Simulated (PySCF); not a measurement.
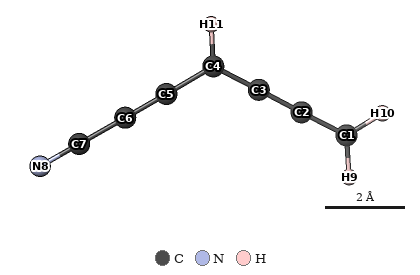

*The structure (ball-and-stick view, seen at a tilt; atoms are numbered from 1 in the order of the input).*

Bond lengths as drawn: C–C 1.22 to 1.39 Å, C–H 1.08 Å and C–N 1.15 Å.

# NMR shielding calculation of C₇H₃N

System: C₇H₃N.
Method: GIAO BP86/pcSseg-1 NMR shielding, non-relativistic, gas phase (PySCF 2.14.0).

The geometry comes from this level: GFN2-xTB. Figures and captions count atoms from 1; the log counts them from 0 in places.

### The program's output
```
coarse grid: 10528 points
cycle   1  E = -322.9632529187  dE =  1.226e+00  |g| = 4.997e-01  |ddm| = 4.101e+00
cycle   2  E = -322.7443011994  dE =  2.190e-01  |g| = 1.057e+00  |ddm| = 1.899e+00
cycle   3  E = -322.9693192829  dE = -2.250e-01  |g| = 4.699e-01  |ddm| = 1.437e+00
cycle   4  E = -323.0256758753  dE = -5.636e-02  |g| = 1.060e-01  |ddm| = 4.371e-01
cycle   5  E = -323.0279080014  dE = -2.232e-03  |g| = 6.503e-02  |ddm| = 1.297e-01
cycle   6  E = -323.0289395855  dE = -1.032e-03  |g| = 2.028e-02  |ddm| = 6.079e-02
cycle   7  E = -323.0290308237  dE = -9.124e-05  |g| = 6.880e-03  |ddm| = 2.226e-02
cycle   8  E = -323.0290417866  dE = -1.096e-05  |g| = 3.125e-03  |ddm| = 8.741e-03
cycle   9  E = -323.0290443399  dE = -2.553e-06  |g| = 1.383e-03  |ddm| = 4.253e-03
final grid: 105568 points
cycle  10  E = -323.0973344970  dE = -1.204e-05  |g| = 6.806e-03  |ddm| = 1.109e-01
cycle  11  E = -323.0971945445  dE =  1.400e-04  |g| = 2.123e-02  |ddm| = 2.526e-02
cycle  12  E = -323.0973452302  dE = -1.507e-04  |g| = 3.184e-03  |ddm| = 2.165e-02
cycle  13  E = -323.0973481780  dE = -2.948e-06  |g| = 1.238e-03  |ddm| = 3.127e-03
cycle  14  E = -323.0973485289  dE = -3.510e-07  |g| = 3.172e-04  |ddm| = 1.134e-03
cycle  15  E = -323.0973485504  dE = -2.145e-08  |g| = 1.422e-04  |ddm| = 4.041e-04
cycle  16  E = -323.0973485548  dE = -4.393e-09  |g| = 6.483e-05  |ddm| = 1.844e-04
cycle  17  E = -323.0973485561  dE = -1.307e-09  |g| = 2.322e-05  |ddm| = 7.700e-05
cycle  18  E = -323.0973485562  dE = -1.311e-10  |g| = 6.042e-06  |ddm| = 2.465e-05
```

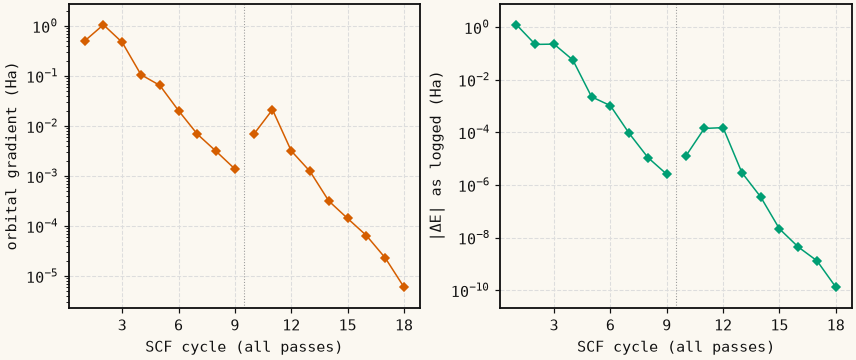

*Convergence of the self-consistent field: orbital gradient and size of the energy change against the SCF cycle. The dotted line marks the change from a coarse to the final integration grid.*

The first 9 cycles use a coarse grid, the final grid takes over at cycle 10, and the field converges after 18 cycles in all.

```
converged SCF energy = -323.0973485562

GIAO shielding tensors (ppm)
atom      isotropic    diamagn.    paramagn.     s11        s22        s33       span
  0 C       70.628     266.851    -196.223      5.980     39.793    166.111    160.132
  1 C        6.671     256.926    -250.254    -29.141     10.806     38.349     67.490
  2 C      -12.755     252.785    -265.540    -47.085    -19.778     28.597     75.682
  3 C       88.421     267.822    -179.401     37.381     71.515    156.368    118.987
  4 C       99.226     255.607    -156.381     -1.796     10.984    288.490    290.286
  5 C      104.434     244.850    -140.416     51.028     66.298    195.977    144.949
  6 C       73.709     266.477    -192.768    -31.579    -31.136    283.842    315.422
  7 N      -59.406     343.307    -402.712   -222.390   -219.602    263.775    486.165
  8 H       25.668      32.421      -6.754     24.416     24.900     27.687      3.271
  9 H       25.666      27.634      -1.968     24.458     24.809     27.731      3.273
 10 H       25.666      27.893      -2.227     21.943     26.213     28.843      6.900
```

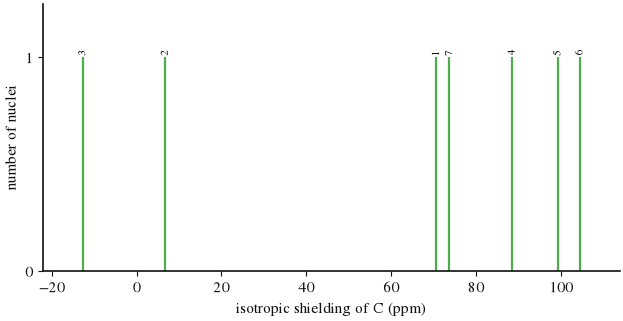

*Isotropic shieldings of the carbon nuclei in this fixed geometry, labelled by atom number; shielding grows to the right, so chemical shift grows to the left.*

The least shielded is C3 (−12.8 ppm), the most shielded C6 (104.4 ppm).

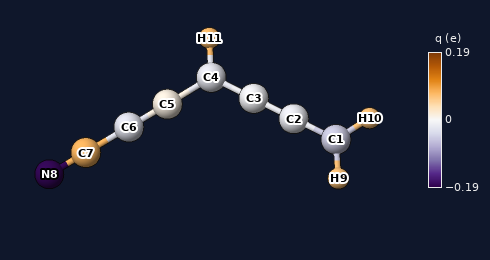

*Hirshfeld charges, as the colour of each atom (ball-and-stick view, seen at a tilt; atoms are numbered from 1 in the order of the input).*

By element: C −0.05 to +0.08, N −0.18 and H +0.07 e.

This output came from the following input.

### Input file
```
{"job": {"kind": "nmr", "xc": "BP86", "basis": "pcSseg-1", "pop": true}, "charge": 0, "multiplicity": 1}
C      3.153739    -0.529459    -0.095787
C      1.975350     0.043260    -0.097898
C      0.854908     0.604787    -0.102994
C     -0.335852     1.187010    -0.111935
C     -1.522635     0.458771    -0.088345
C     -2.564658    -0.166866    -0.069695
C     -3.729272    -0.861097    -0.052244
N     -4.717900    -1.450710    -0.038540
H      3.254012    -1.602294    -0.072299
H      4.061389     0.051613    -0.117646
H     -0.423657     2.267656    -0.138660
```

The first line tells a small driver script what to run in PySCF; the rest is the geometry in Å.

Command:
```bash
OMP_NUM_THREADS=1 python <driver script> task.json out
```

### Key numbers

```tsv
quantity	value
outcome	converged
total energy	−323.097349 hartree
HOMO	−6.57 eV
LUMO	−3.93 eV
dipole moment	5.53 D
isotropic shielding, C	−12.8 to 104.4 ppm
isotropic shielding, N	−59.4 ppm
isotropic shielding, H	25.7 ppm
hardware	1 CPU thread, shared host
wall time	20 s
peak memory	0.67 GiB
```

Settings noted for this run: BP86/pcSseg-1.

Hardware used: one thread of Intel Xeon Platinum 8488C. The machine was shared with other jobs.
